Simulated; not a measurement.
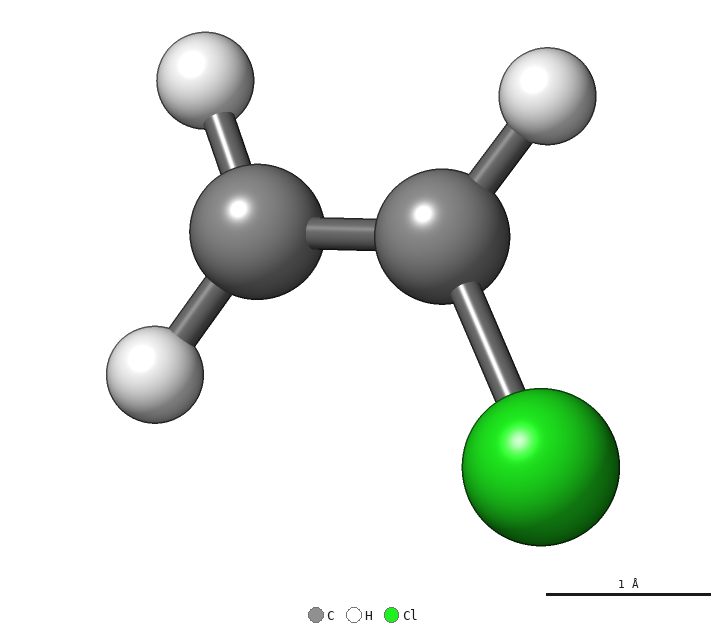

Every bond is drawn as one stick, whatever its order.

The geometry was computed by an optimisation with PBE0-D4/def2-TZVP.

### Which formula does it have?

C2H3Cl, 6 atoms: 2 carbon, 3 hydrogen and 1 chlorine.

### What is the point group of this geometry?

Cs.

### How many atoms are distinct by symmetry?

6: 1 C, 1 H, 1 H, 1 C, 1 Cl, 1 H.

### How many bonds of each kind are drawn?

3 C–H, 1 C–Cl, 1 C–C. Sticks follow a distance rule.

The PBE0-D4/def2-TZVP relaxation behind this (6 atoms in its input) took 9.5 s of wall time on 2 threads of Arm Neoverse V2. The host was shared with other jobs. The program was a development build.
